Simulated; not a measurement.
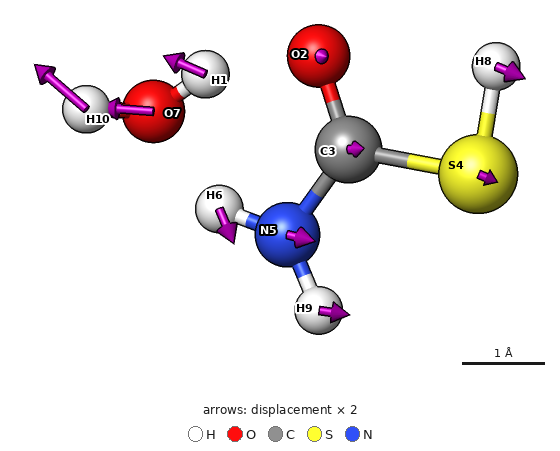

This is a relaxation of CH5NO2S (started from a transition state, displaced along its imaginary mode). The starting structure is drawn; purple arrows show the displacements, magnified 2 times. The two geometries are superimposed by the best rigid fit.

The picture is a ball-and-stick view, seen from a free direction.

Theory: RKS PBE0-D4/def2-TZVP.

Input
```yaml
crystal:
  periodic: [false, false, false]
  atoms:
    - {symbol: H, position_ang: [-1.468581, 0.237803, 0.165703]}
    - {symbol: O, position_ang: [-0.239871, 0.428139, 1.099601]}
    - {symbol: C, position_ang: [0.657182, 0.117526, 0.343339]}
    - {symbol: S, position_ang: [2.329272, 0.166018, 0.953220]}
    - {symbol: N, position_ang: [0.431455, -0.260078, -0.927338]}
    - {symbol: H, position_ang: [-0.529651, -0.215865, -1.130446]}
    - {symbol: O, position_ang: [-1.885394, 0.102529, -0.591885]}
    - {symbol: H, position_ang: [1.907881, 0.600181, 2.156334]}
    - {symbol: H, position_ang: [1.235710, -0.489364, -1.500799]}
    - {symbol: H, position_ang: [-2.438002, -0.686888, -0.567829]}
basis:
  gaussian: {orbitals: def2-TZVP}
hamiltonian: {xc: pbe0, dispersion: d4}
relax: {f_tol: 0.005, max_steps: 200}
```

**What did the optimiser do to the structure, and how much energy did it gain?**

Over 9 accepted moves (10 points after the start) the energy falls by 0.997 eV. The largest force component goes from 6.8 to 0.0011 eV/Å. The line search rejected the trial step at point 4 of the run, counted from 0. The largest move after the best rigid fit is that of H10, 0.46 Å. Largest moves by element: H 0.46 Å, O 0.35 Å, N 0.20 Å, S 0.14 Å, C 0.12 Å. Among the contacts that change: H6–O7 1.493 → 1.979 Å, H1–O7 0.875 → 0.974 Å, N5–H6 0.983 → 1.017 Å, N5–H9 1.014 → 1.003 Å. Bond angles that change, for instance: H6–N5–H9 132.0° → 121.0°, C3–N5–H6 110.3° → 117.2°, H1–O7–H10 112.2° → 106.0°.

Timing: the PBE0-D4/def2-TZVP run behind this (10 atoms in its input) needed 36 s on 4 threads (processor not recorded). The program was a development build.
